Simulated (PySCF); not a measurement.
**PNH4 (SMILES N=[PH3]): FCI/STO-3G**

What is the vertical singlet–triplet gap of PNH4 at FCI/STO-3G? The job is set up through a Python script.

The calculation is run with PySCF 2.14.0.

11 further runs of the same task are left out: 11 set aside as unsound or not needed.

## (1) The molecule

PNH4: 6 atoms, total charge 0, spin state singlet. As SMILES, `N=[PH3]`. Geometry: relaxed at GFN2-xTB.

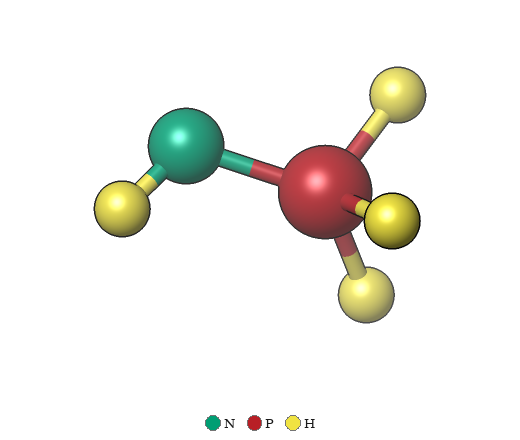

The structure, seen from a chosen angle (nitrogen teal, phosphorus red, hydrogen yellow).

## (2) The energy at FCI/STO-3G

File job.py:

```python
from pyscf import gto, scf, mcscf

molecule = gto.M(
    atom=[
    ('N', (0.614450, -0.712610, 0.868100)),
    ('P', (-0.156770, 0.225050, -0.081540)),
    ('H', (1.035260, -1.519270, 0.433750)),
    ('H', (-1.299680, -0.179570, -0.781270)),
    ('H', (0.465280, 0.930830, -1.118320)),
    ('H', (-0.658550, 1.255570, 0.679280)),
],
    max_memory=1860,
    basis='sto-3g',
    verbose=3,
)

mf = scf.RHF(molecule)
mf.conv_tol = 1e-10
mf.kernel()
if not mf.converged:
    mf = mf.newton().run(mf.mo_coeff, mf.mo_occ)

cas = mcscf.CASCI(mf, mf.mo_coeff.shape[-1] - 6, (molecule.nelec[0] - 6, molecule.nelec[1] - 6))  # full CI above the frozen core
cas.fix_spin_(ss=0.0)
cas.kernel()
e_tot = cas.e_tot
print('E = %.10f Eh' % e_tot)
```

Command:

```bash
$ OMP_NUM_THREADS=1 python job.py
```

Log:

```text
converged SCF energy = -392.802120205831
CASCI E = -392.926844896502  E(CI) = -40.5391346339583  S^2 = 0.0000000
E = -392.9268448965 Eh
```

Wall time 11 s (1 thread of Arm Neoverse V2, shared host); peak memory 0.25 GiB.

## (3) The triplet, same level

File job.py:

```python
from pyscf import gto, scf, mcscf

mol = gto.M(
    atom='''
N        0.614450      -0.712610       0.868100
P       -0.156770       0.225050      -0.081540
H        1.035260      -1.519270       0.433750
H       -1.299680      -0.179570      -0.781270
H        0.465280       0.930830      -1.118320
H       -0.658550       1.255570       0.679280
''',
    basis='sto-3g',
    verbose=3,
    spin=2,
    max_memory=1860,
)

mf = scf.ROHF(mol)
mf.conv_tol = 1e-10
mf.kernel()
if not mf.converged:
    mf = mf.newton().run(mf.mo_coeff, mf.mo_occ)

cas = mcscf.CASCI(mf, mf.mo_coeff.shape[-1] - 6, (mol.nelec[0] - 6, mol.nelec[1] - 6))  # full CI above the frozen core
cas.fix_spin_(ss=2.0)
cas.kernel()
e_final = cas.e_tot
print(f'total energy: {e_final:.8f} hartree')
```

Command:

```bash
$ OMP_NUM_THREADS=1 python job.py
```

Log:

```text
converged SCF energy = -392.568938054818
CASCI E = -392.680957027083  E(CI) = -40.2945316473306  S^2 = 2.0000000
total energy: -392.68095703 hartree
```

Wall time 11 s (1 thread of Arm Neoverse V2, shared host); peak memory 0.22 GiB.

## (4) What came out

Level: FCI/STO-3G, 6 core orbitals frozen.

| quantity | value |
| --- | --- |
| singlet: total energy | -392.92684 Eh |
| singlet: dipole moment (Hartree–Fock density) | 3.83 D |
| singlet: HOMO energy (Hartree–Fock orbitals) | -5.75 eV |
| singlet: LUMO energy (Hartree–Fock orbitals) | 12.12 eV |
| singlet: HOMO–LUMO gap (Hartree–Fock orbitals) | 17.87 eV |
| singlet: correlation energy (6 core orbitals frozen) | -124.7 mEh |
| triplet: total energy | -392.68096 Eh |
| triplet: dipole moment (Hartree–Fock density) | 0.84 D |
| triplet: correlation energy (6 core orbitals frozen) | -112.0 mEh |
| vertical energy of the triplet above the singlet | 6.691 eV |

What this shows: At this shape the triplet lies 6.69 eV (646 kJ/mol) above the singlet. In a minimal basis such a difference can be off by several eV, whatever the method.
